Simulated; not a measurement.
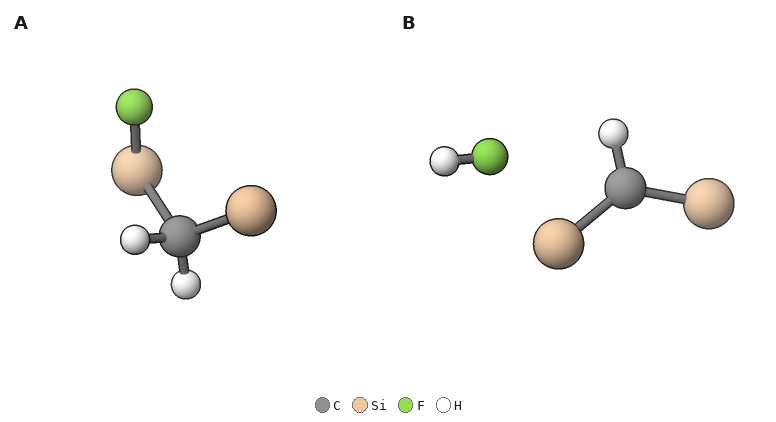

2 stationary structures of one formula. State: charge +1, singlet. Geometries: PBE0-D4/def2-TZVP. Electronic energies: r2SCAN-D4/def2-TZVPP, without zero-point energy. No frequency run is at hand to confirm each as a minimum.

### Rank them by energy, lowest first.

A is lowest (C1); B lies 1.514 eV above it (Cs).

Give E(B) − E(A) in eV at these levels too: B3LYP-D4/def2-TZVPP; RHF-CCSD(T) (frozen core)/def2-TZVPP; PBE0-D4/def2-TZVPP; r2SCAN-D4/def2-TZVPP; PBE-D4/def2-TZVPP; PBE0-D4/def2-TZVP; ωB97M-V/def2-TZVPP.

| level | E(B) − E(A) (eV) |
| --- | --- |
| B3LYP-D4/def2-TZVPP | +1.469 |
| RHF-CCSD(T) (frozen core)/def2-TZVPP | +1.452 |
| PBE0-D4/def2-TZVPP | +1.481 |
| r2SCAN-D4/def2-TZVPP | +1.514 |
| PBE-D4/def2-TZVPP | +1.438 |
| PBE0-D4/def2-TZVP | +1.519 |
| ωB97M-V/def2-TZVPP | +1.478 |

Timing: 14 timed runs behind this (inputs of 6 atoms) took 2 to 31 s of wall time each (median 3.9 s), on 2 threads of Arm Neoverse V2. The hosts were shared, so the times are rough. The program was a development build.
